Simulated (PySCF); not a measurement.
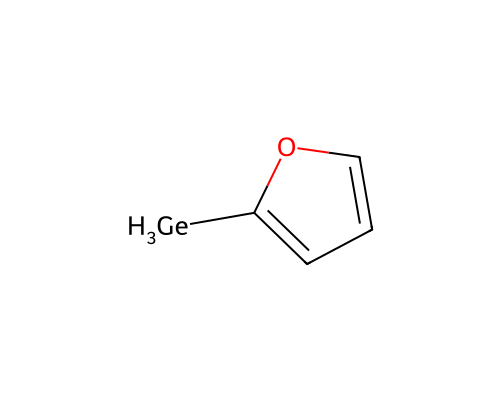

The drawing above gives the connectivity. Computed geometry: PBE0-D3(BJ)/def2-SVP optimisation. No frequency run is at hand to confirm it as a minimum.

Describe the 3D structure.

Formula C4H6GeO. As SMILES it reads `[GeH3][c]1ccco1`. This geometry has Cs symmetry. Coordination: 1 Ge tetrahedral; 4 C trigonal planar; 1 O bent.

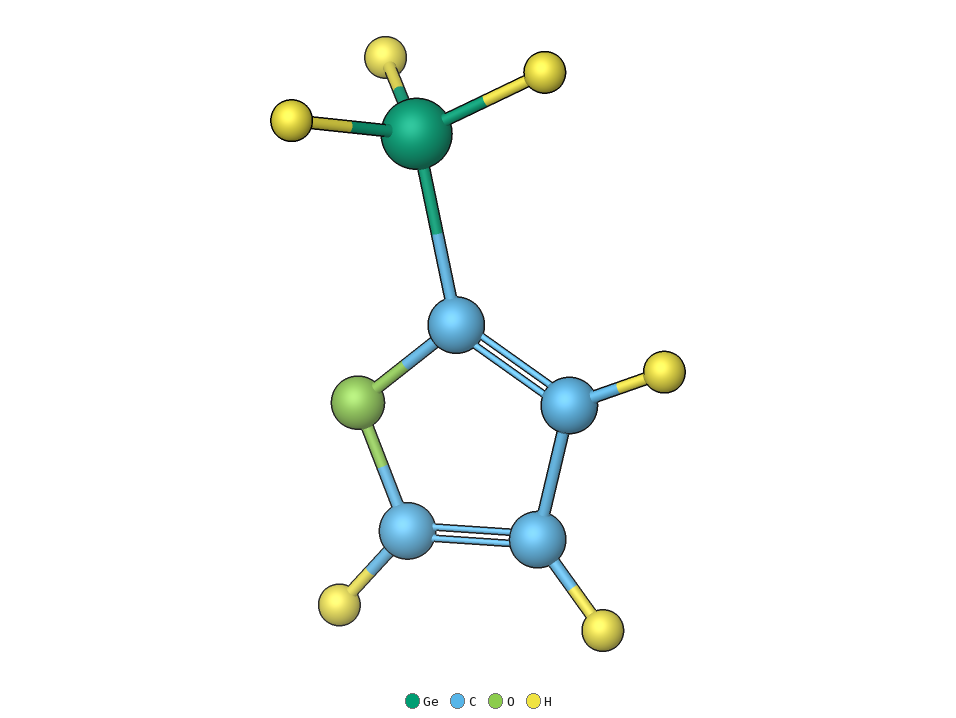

Cost: the PBE0-D3(BJ)/def2-SVP geometry optimisation behind this (12 atoms in its input) needed 2.4 min on one thread (processor not recorded).
